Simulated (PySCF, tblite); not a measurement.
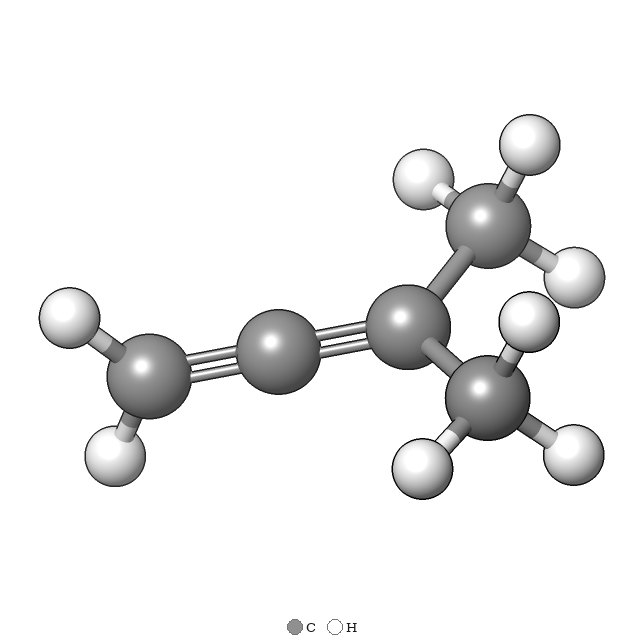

The picture shows a molecular structure as a ball-and-stick model. Multiple sticks mark multiple bonds (one Kekulé form).

The geometry was computed by an optimisation with GFN2-xTB. A GFN2-xTB frequency run at this geometry shows a minimum.

> Give the formula.

C5H8, 13 atoms: 5 carbon and 8 hydrogen.

> What is its SMILES?

C=C=C(C)C

More results for the same structure follow; atom numbers are the same in all pictures, views and colours differ.

## Shape

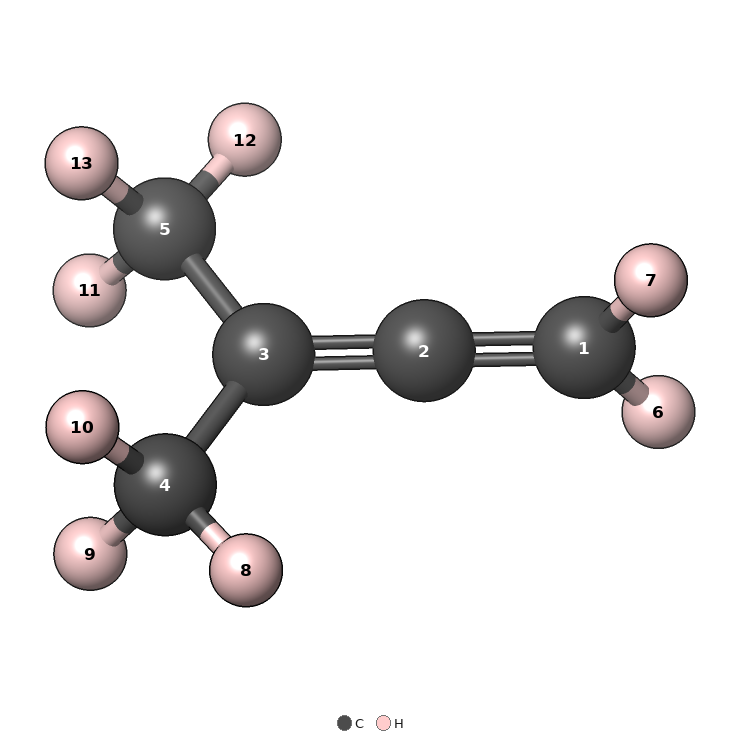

Atoms carry their numbers in the input. A GFN2-xTB frequency run at this geometry shows a minimum.

Which atoms are bonded, and how long are the bonds?

```csv
bond,length (Å),order
C1–C2,1.295,double
C1–H6,1.080,single
C1–H7,1.080,single
C2–C3,1.300,double
C3–C4,1.504,single
C3–C5,1.504,single
C4–H8,1.087,single
C4–H9,1.090,single
C4–H10,1.090,single
C5–H11,1.090,single
C5–H12,1.087,single
C5–H13,1.090,single
```

## Dipole moment

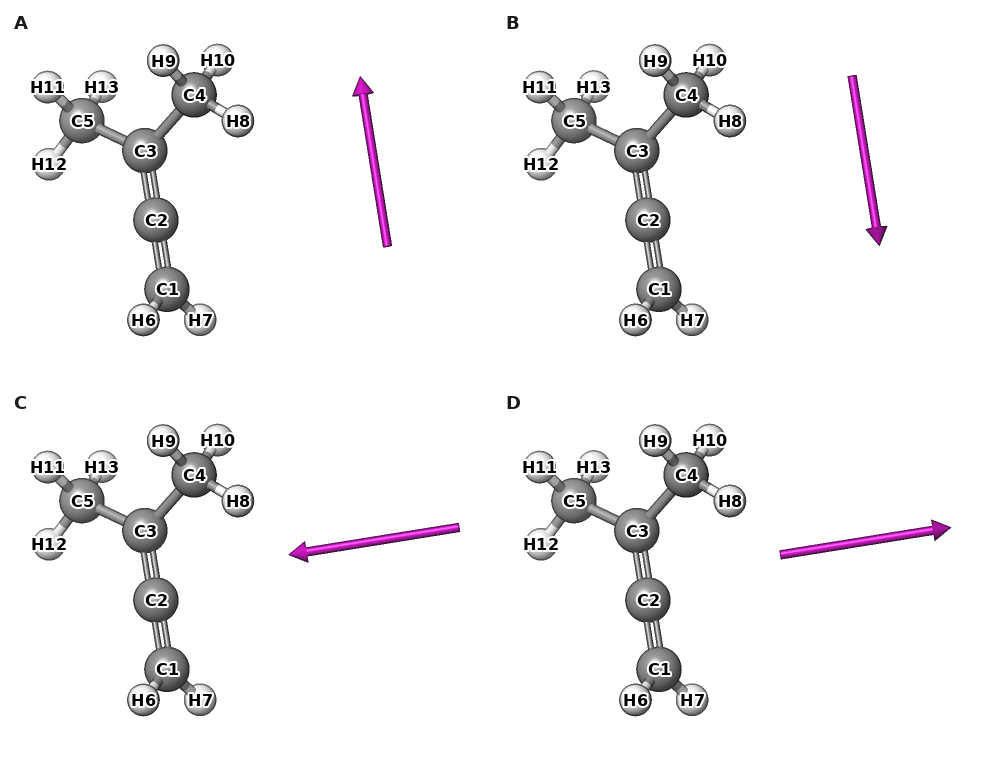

The same molecule four times, each with an arrow. A GFN2-xTB frequency run at this geometry shows a minimum. Method: B3LYP/pcJ-1, gas phase (PySCF 2.14.0).

> Which arrow points along the dipole moment, from the negative to the positive end?

A. The dipole moment is 0.59 D; it points from the side of H6, H7 to the side of H9, H10, H11, H13 (the outermost atoms at the two ends).

## NMR shielding

The questions are on isotropic NMR shieldings of the C atoms. A GFN2-xTB frequency run at this geometry shows a minimum. Level of theory: GIAO PBE0/pcSseg-1 NMR shielding, non-relativistic, gas phase (PySCF 2.14.0).

> Which C atom is the most shielded (lowest chemical shift)?

C4, C5 (163.7 ppm).

> Which C atom is the least shielded (highest chemical shift)?

C2 (−32.1 ppm).

> How wide is the range of C shifts?

195.8 ppm.

Give the isotropic NMR shieldings of the C atoms atom by atom.

```
atom  σ (ppm)
  C1    110.9
  C2    −32.1
  C3     86.8
  C4    163.7
  C5    163.7
```

## Charges

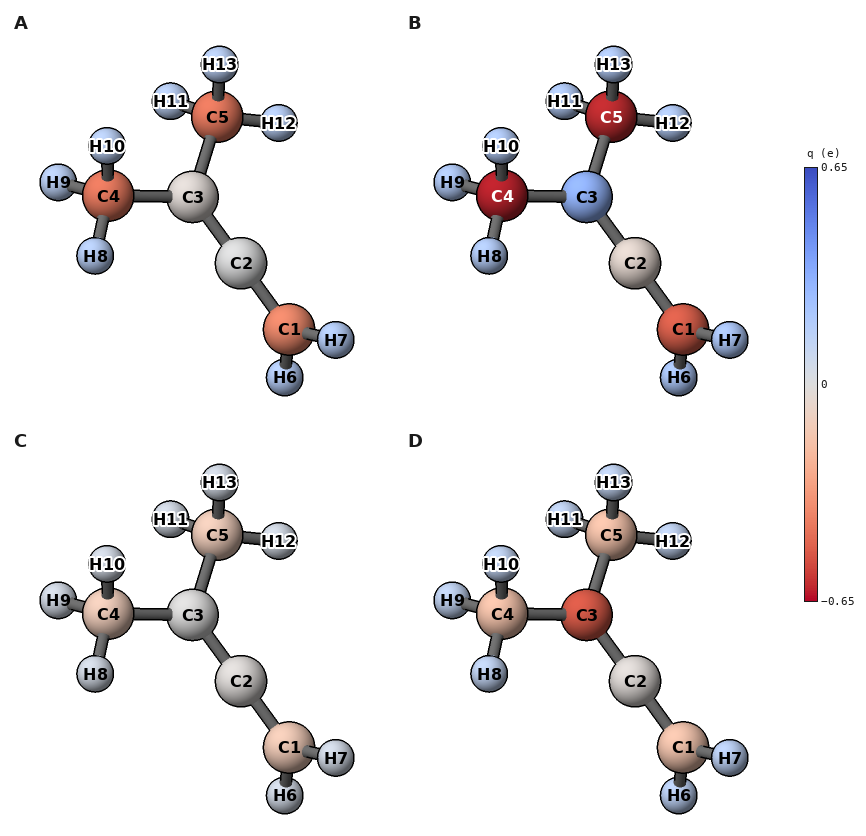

Atomic charges of one calculation by 4 schemes, on one colour scale. A GFN2-xTB frequency run at this geometry shows a minimum. Level of theory: PBE0/pcSseg-1 (PySCF 2.14.0).

> The schemes are ESP-fitted, Hirshfeld, IAO, Mulliken. Which panel shows which?

A IAO, B ESP-fitted, C Hirshfeld, D Mulliken.

List the charges (e), one line for each set of equivalent atoms.

| atom | IAO | ESP-fitted | Hirshfeld | Mulliken |
| --- | --- | --- | --- | --- |
| C1 | −0.37 | −0.48 | −0.13 | −0.16 |
| C2 | 0.00 | −0.04 | −0.01 | −0.02 |
| C3 | −0.02 | 0.29 | 0.00 | −0.49 |
| C4, C5 | −0.42 | −0.61 | −0.11 | −0.16 |
| H6, H7 | 0.16 | 0.20 | 0.05 | 0.14 |
| H8, H12 | 0.15 | 0.17 | 0.04 | 0.12 |
| H9, H10, H11… | 0.15 | 0.18 | 0.04 | 0.12 |

Mulliken values depend strongly on the basis set and can even reverse the polarity of a bond.

Wall times with 13 atoms in the input, where recorded: PBE0/pcSseg-1 NMR shielding, 9.5 s; B3LYP/pcJ-1 indirect spin-spin coupling, 18 s. They ran on one thread (processor not recorded). This isn't a like-for-like benchmark.
